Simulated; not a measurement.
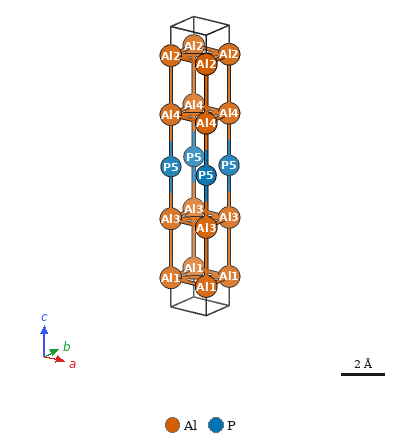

Figure 1. The input geometry (ball-and-stick view of the cell of the calculation, seen slightly off an axis; atoms are numbered from 1 in the order of the input).

## Single-point calculation of Al$_{4}$P

The run: single-point calculation of Al$_{4}$P (P6/mmm, 5 atoms in the cell). Method and program: DFT, PBEsol, plane waves, PAW.

The structure was made by a generator, so it may or may not be a known phase. The run did not end well. Figures and captions count atoms from 1; the log counts them from 0 in places.

**Input**
```yaml
crystal:
  lattice:
    - [2.7644780531, 0.0, 0.0]
    - [-1.3822390266, 2.3941082222, 0.0]
    - [0.0, 0.0, 13.4629565952]
  atoms:
    - { symbol: Al, position: [0.0, 0.0, 0.1038410265] }
    - { symbol: Al, position: [0.0, 0.0, 0.8961589735] }
    - { symbol: Al, position: [0.0, 0.0, 0.3142378018] }
    - { symbol: Al, position: [0.0, 0.0, 0.6857621982] }
    - { symbol: P, position: [0.0, 0.0, 0.5] }
  symmetry: { detect: false }
basis:
  ecutwfc: "300 eV"
kpoints:
  mp_grid: { grid: [18, 18, 4] }
hamiltonian:
  xc: pbesol
scf:
  occupations: { method: gaussian, width: 0.1 }
output:
  forces: true
  eigenvalues: true
  stress: true
```

Run on 1 thread of Arm Neoverse V2, 24 GiB of memory available, shared host.

Launched with:
```bash
dft run input.yaml --threads 1 --pin off --max-ram 2560MiB --backend cpu --events-out ev --progress --plain --runs-dir out
```

**What the program printed**
```
Warning: basis.ecutwfc = 300 eV is below the records' recommended 420 eV, and the density's cutoff is lower with it unless basis.ecutrho_ratio is high enough to keep the records' density cutoff: compare with a run at a higher cutoff
Engine: dft, aarch64-unknown-linux-gnu
Pseudopotentials: kind: paw
Pseudopotential: Al, paw, valence charge 3, recommended cutoff 420 eV (normal), Al.paw
Pseudopotential: P, paw, valence charge 5, recommended cutoff 420 eV (normal), P.paw
Functional definition: PBEsol
  exchange = pbesol_x
  correlation = pbesol_c
Crystal: 5 atoms, lattice volume = 89.104 Å³
Basis set: ecut = 300 eV, 1023 PW (Γ), exchange–correlation on 32×32×160 points (8 copies of the dense FFT grid, shifted against one another)
Bands: 14, of which v1, the nominal top of the filled ones, is band 9 counted from 1 (8 counted from 0)
Symmetry: 1 space group operations
k-points: 652 of 1296 (time reversal used)
Non-local potential: Al, projectors of the file, l = 0: 2, l = 1: 2, l = 2: 1
Non-local potential: P, projectors of the file, l = 0: 2, l = 1: 2, l = 2: 2
PAW form: soft (Blöchl's): semilocal exchange-correlation on the pseudo side does not see the compensation charge
PAW frozen core: Al, regenerated for the run's functional, and the local potential with it (the file was generated under x = pbe(κ = 0.804, μ = 0.2195149727645171), c = pbe(β = 0.06672455060314922))
PAW frozen core: P, regenerated for the run's functional, and the local potential with it (the file was generated under x = pbe(κ = 0.804, μ = 0.2195149727645171), c = pbe(β = 0.06672455060314922))
PAW one-centre angular grid: Al, 110 points (default); XC on 64 Gauss nodes
PAW one-centre angular grid: P, 110 points (default); XC on 64 Gauss nodes
Initial density: superposition of atomic densities (neutral atoms: chi_scale 0, normalization atom), corrected by the library's trained network
Initial wavefunctions: pseudopotential atomic-orbital guess
Functional: x = pbesol(κ = 0.804, μ = 0.12345679012345678), c = pbesol(β = 0.046)
SCF iter   1: F=—  HF=-2837.160524 eV  |F-HF|=—  |Δ(HF+E_count)|=         —  Δρ=5.29e-3  dr2=2.91e-1  ethr=1.77e-3  ⟨swp⟩=7.9  Hψ=68645  notcnv=0
preconditioner: auto → none  [metal: Δε(μ)=0.011 eV  Ē_g=7.514 eV  σ=0.100 eV  W_gap=0.06  n_scr=8 (ndim 8)  ℏωp=16.2 eV  f_vac=0.000  D(μ)=2.58/eV (n_scr^D=8)  sad-step TF]
SCF iter   2: F=—  HF=-2837.153444 eV  |F-HF|=—  |Δ(HF+E_count)|=   7.08e-3  Δρ=4.28e-3  dr2=2.36e-1  ethr=1.71e-3  ⟨swp⟩=1.2  Hψ=14501  notcnv=0
SCF iter   3: F=—  HF=-2837.140888 eV  |F-HF|=—  |Δ(HF+E_count)|=   1.26e-2  Δρ=1.89e-3  dr2=4.70e-2  ethr=1.39e-3  ⟨swp⟩=1.5  Hψ=9060  notcnv=0  defer=6
SCF iter   4: F=—  HF=-2837.140655 eV  |F-HF|=—  |Δ(HF+E_count)|=   2.33e-4  Δρ=1.70e-3  dr2=3.27e-2  ethr=2.77e-4  ⟨swp⟩=1.5  Hψ=13546  notcnv=0  defer=266
SCF iter   5: F=—  HF=-2837.137527 eV  |F-HF|=—  |Δ(HF+E_count)|=   3.13e-3  Δρ=7.63e-4  dr2=5.85e-3  ethr=1.92e-4  ⟨swp⟩=1.1  Hψ=8926  notcnv=0  defer=324
SCF iter   6: F=—  HF=-2837.136821 eV  |F-HF|=—  |Δ(HF+E_count)|=   7.06e-4  Δρ=1.36e-4  dr2=1.73e-4  ethr=3.44e-5  ⟨swp⟩=1.5  Hψ=9919  notcnv=0  defer=324
SCF iter   7: F=—  HF=-2837.136808 eV  |F-HF|=—  |Δ(HF+E_count)|=   1.31e-5  Δρ=1.41e-5  dr2=1.45e-6  ethr=1.02e-6  ⟨swp⟩=2.1  Hψ=11437  notcnv=0  defer=324
SCF iter   8: F=—  HF=-2837.136559 eV  |F-HF|=—  |Δ(HF+E_count)|=   2.49e-4  Δρ=7.93e-6  dr2=2.80e-7  ethr=8.52e-9  ⟨swp⟩=2.1  Hψ=14323  notcnv=0  defer=388
SCF iter   9: F=—  HF=-2837.136559 eV  |F-HF|=—  |Δ(HF+E_count)|=   1.52e-8  Δρ=4.29e-6  dr2=1.83e-7  ethr=5.88e-10  ⟨swp⟩=8.6  Hψ=48686  notcnv=0
```

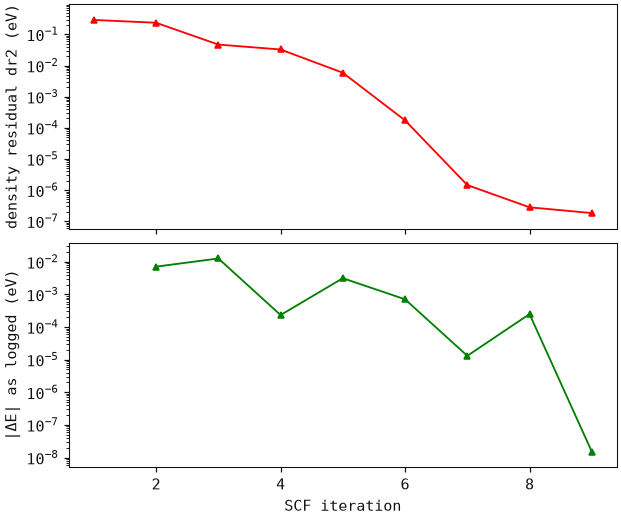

Figure 2. Convergence of the self-consistent field: density residual dr2 and size of the energy change against the SCF iteration. The run ended after 9 iterations.

**Outcome**

| quantity | value |
| --- | --- |
| outcome | stopped at the time limit |
| space group (tolerance 0.01 Å) | P6/mmm (191) |
| wall time | 45 s |
| peak memory | 0.73 GiB |

Settings chosen away from the usual ones: basis.ecutwfc set to 300 eV (from 420); hamiltonian.xc set to pbesol (from pbe); crystal.symmetry set to {"detect": false}. The run was cut off by its time limit, so the output is incomplete. Warnings of the run: the cutoff is below the recommended one.
